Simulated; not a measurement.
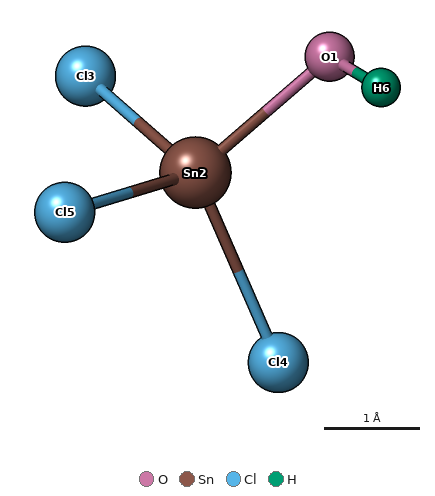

Fig. 1: The input geometry (ball-and-stick view, seen at a tilt; atoms are numbered from 1 in the order of the input). Sticks mark near contacts. Bond lengths as drawn: Cl–Sn 2.28 to 2.30 Å, H–O 0.96 Å and O–Sn 1.93 Å.

## Single-point calculation of SnHCl3O (charge +1)

SnHCl3O, charge +1, multiplicity 2, computed with wB97X/def2-SVP, UKS, core potentials def2-SVP.

The run did not end well. The geometry is that of the parent species in another charge or spin state. The geometry comes from this level: PBE0-D4/def2-TZVP.

The input:
```yaml
basis:
  gaussian: {orbitals: def2-SVP}
crystal:
  periodic: [false, false, false]
  atoms:
    - symbol: O
      position_ang: [-0.674300, 0.477500, 1.363600]
    - symbol: Sn
      position_ang: [0.251900, -0.201000, -0.189900]
    - symbol: Cl
      position_ang: [1.931200, -1.529700, 0.595300]
    - symbol: Cl
      position_ang: [-1.175400, -1.411300, -1.519500]
    - symbol: Cl
      position_ang: [1.105000, 1.525900, -1.439200]
    - symbol: H
      position_ang: [-1.396100, 1.074500, 1.143600]
total_charge: 1
magnetization: {spin_polarized: true, initial_magnetization: 1}
hamiltonian: {xc: {name: wB97X}}
accuracy: high
output: {orbitals: {seedname: orbitals}}
```

Launched with:
```bash
dft run run.yaml --threads 1 --pin off --max-ram 3480MiB --events-out events.jsonl --progress --plain --runs-dir runs
```

What the program printed:
```
Functional definition: wB97X
  name "wB97X"
  parameter omega = 0.3/bohr
  parameter cx = 0.157706
  parameter cx1 = 0.726479
  parameter cx2 = 1.04760
  parameter cx3 = -5.70635
  parameter cx4 = 13.2794
  parameter css1 = -4.33879
  parameter css2 = 18.2308
  parameter css3 = -31.7430
  parameter css4 = 17.2901
  parameter cos1 = 2.37031
  parameter cos2 = -11.3995
  parameter cos3 = 6.58405
  parameter cos4 = -3.78132
  exchange = spin_sum(e_x_unif_sr(omega)*poly(b97_u_x, 1 - cx, cx1, cx2, cx3, cx4)) + cx*exact_x_sr(omega)
      + exact_x_lr(omega)
  correlation = spin_sum(e_c_pw_same_spin*poly(b97_u_same, 1, css1, css2, css3, css4))
      + integral(e_c_pw_opposite_spin*poly(b97_u_opposite, 1, cos1, cos2, cos3, cos4))
2081 factors; integrals over basis functions are off by at most 3.4e-9 eV
400 factors; integrals over basis functions are off by at most 2.4e-9 eV
mean field evaluation 1: about -45433.5782 eV, gradient 4.5e1 eV
mean field evaluation 2: about -45409.0413 eV, gradient 8.5e1 eV
mean field evaluation 4: about -45441.2787 eV, gradient 4.3e0 eV
mean field evaluation 8: about -45441.4634 eV, gradient 2.5e-1 eV
mean field evaluation 16: about -45441.4706 eV, gradient 7.4e-2 eV
mean field evaluation 32: about -45441.4880 eV, gradient 2.0e-8 eV
```

What the run reported:

```json
{"quantity": "outcome", "value": "stopped at the time limit"}
{"quantity": "hardware", "value": "1 thread of Arm Neoverse V1, 24 GiB of memory available, shared host"}
{"quantity": "wall time", "value": "4.2 min"}
{"quantity": "peak memory", "value": "1.3 GiB"}
```

Diagnosis:

The run was cut off by its time limit, so the output is incomplete.
